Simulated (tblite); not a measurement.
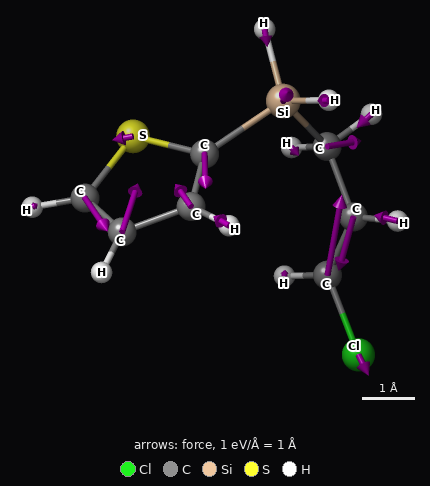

Starting geometry of C₇H₉ClSSi with the computed forces as purple arrows. The picture is a ball-and-stick view, seen at a tilt.

All numbers below come from GFN2-xTB geometry optimisation, gas phase (tblite 0.8.0). 

What follows when this structure is relaxed?

It isn't relaxed: the largest force vector, on a C atom, is 1.68 eV/Å. The final displacements have little in common with the starting forces (cosine between the two patterns 0.08). The atom that moves furthest after the best rigid fit is the Cl atom (0.81 Å). By element the largest moves are Cl 0.81 Å, H 0.62 Å, C 0.49 Å, S 0.25 Å, Si 0.07 Å. Near-neighbour distances that change, for instance: C–Si 1.892 → 1.922 Å, C–C 1.350 → 1.323 Å, C–C 1.383 → 1.358 Å, C–Cl 1.699 → 1.724 Å. Among the angles between lasting bonds that change: C–C–Si 115.0° → 109.2°, Si–C–S 116.3° → 120.7°, Si–C–C 132.8° → 129.0°. Over 116 geometry steps the energy falls by 15.1 kJ/mol. The run took 1.7 s on 1 thread of Intel(R) Xeon(R) CPU @ 2.60GHz, on a shared host.
